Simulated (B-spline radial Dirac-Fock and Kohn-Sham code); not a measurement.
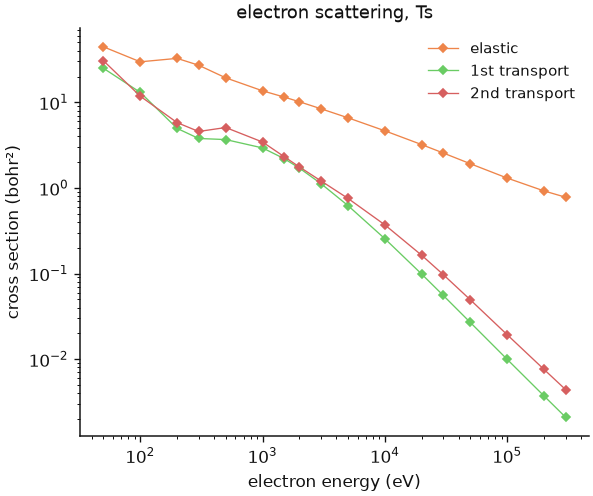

Integrated elastic and transport cross sections for electrons against energy. Species: neutral tennessine. Computed with a radial B-spline solver: Dirac partial waves in the static Dirac–Fock field with Furness–McCarthy exchange, no polarisation or absorption.

Describe what the figure shows.

The elastic and first transport cross sections are 44.5 and 25.0 bohr² at 50.0 eV, 8.41 and 1.12 bohr² at 3.00 keV and 0.779 and 0.00210 bohr² at 300 keV. Their ratio rises overall from 1.8 to 370 as the scattering turns forward. The model is rough under about 200 eV.
